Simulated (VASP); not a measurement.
The electronic bands computed for CdH2, space group P-3m1.

Level of theory: PBE; plane waves and PAW (Cd, H); invented cell, in VASP 6.6.1. Settings: PAW datasets (Cd, H), PAW release PBE 64, 10×10×6 k-mesh, points per path segment 16, strain hydrostatic -0.5 %, ENCUT 400 eV, ISMEAR 0, SIGMA 0.02 eV. An edge lies off the Cartesian axes of reciprocal space, where x, y and z need not be principal axes, so masses along them can mix longitudinal and transverse values. Where a small direct gap sets a mass, a semilocal functional that makes the gap too small makes the mass too light; phonons, excitons and temperature are left out.

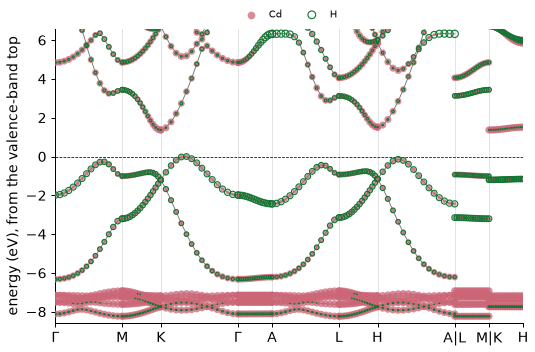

Electronic bands along the path; dots are coloured as in the legend, and their area grows with the weight.

**Question.** What are the main numbers here, and why do they look so?

The path shows an indirect gap of 1.37 eV (valence top between K and Γ, conduction bottom at K). The least direct gap is 2.25 eV. The 14 valence electrons fill 7 bands exactly, which allows a gap.

Wall times in the study that this comes from, which may hold more runs than are used here (VASP, CdH2, 3 atoms, cutoff 400 eV), all on 4 MPI ranks of AMD EPYC 7R43 (Zen 3), shared host:

| run | level | k-mesh | runs | wall time |
| --- | --- | --- | --- | --- |
| relaxation of atoms | PBE | 10×10×6 | 8 | 15 to 34 s each |
| SCF and bands | PBE | 14×14×8 | 1 | 43 s |
| SCF and bands | PBE | 10×10×6 | 10 | 12 to 39 s each |
| SCF and bands | PBE, spin-orbit | 10×10×6 | 2 | 57 to 71 s each |
| DFPT phonons and dielectric response | PBE | 14×14×8 | 1 | 6.7 min |
| SCF | PBE | 6×6×4 | 1 | 4 s |
| SCF and bands | HSE06 | 6×6×4 | 1 | 7.7 min |

[Hosts, paths, dates, database ids (printed as entryN), source tags and the programs' standing remarks are cut or masked in the printed files.]

[In band tables of VASP the shares of atoms and orbitals are scaled to a sum of 1 inside the atoms' spheres.]
